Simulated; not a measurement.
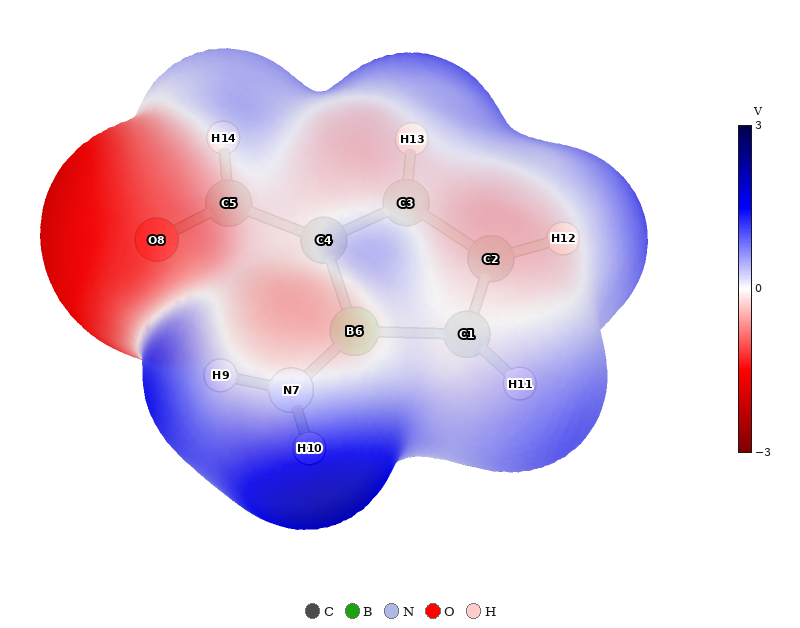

Figure 1: C5H6BNO (SMILES NB1C=CC=C1C=O). The molecular electrostatic potential painted on the density surface at 0.002 e/bohr³, seen at a tilt; red is negative and blue positive.

Geometry: B3LYP-D3(BJ)/def2-SVP.

Theory: isolated molecule in a Gaussian basis; Kohn-Sham density functional theory, functional PBE0.

```yaml
atoms:
  - { symbol: C, position_ang: [-2.7456, -0.0717, -1.7351] }
  - { symbol: C, position_ang: [-2.5350, 0.7912, -0.7115] }
  - { symbol: C, position_ang: [-1.0935, 0.9047, -0.3580] }
  - { symbol: C, position_ang: [-0.3160, 0.1149, -1.1450] }
  - { symbol: C, position_ang: [1.1305, -0.0110, -1.0657] }
  - { symbol: B, position_ang: [-1.3114, -0.6194, -2.1424] }
  - { symbol: N, position_ang: [-0.9165, -1.5199, -3.1153] }
  - { symbol: O, position_ang: [1.7878, -0.7354, -1.7961] }
  - { symbol: H, position_ang: [0.0726, -1.7382, -3.2129] }
  - { symbol: H, position_ang: [-1.5382, -1.9961, -3.7581] }
  - { symbol: H, position_ang: [-3.7403, -0.2846, -2.1335] }
  - { symbol: H, position_ang: [-3.3045, 1.3584, -0.1790] }
  - { symbol: H, position_ang: [-0.7340, 1.5565, 0.4464] }
  - { symbol: H, position_ang: [1.6405, 0.6054, -0.2787] }
```

### Describe the electrostatic potential map.

The most negative region (about −1.9 V) lies over O8, the most positive (about +2.1 V) over H10. O8 is a likely acceptor of a hydrogen bond.

The run behind this (14 atoms in its input) took 9.9 s of wall time on 2 threads of Intel Xeon at 2.7 GHz. Launch command: `dft run input.yaml --threads 2 --pin off --max-ram 5220MiB --events-out events.jsonl --progress --plain --runs-dir runs`. The host was shared, and the program was a development build.
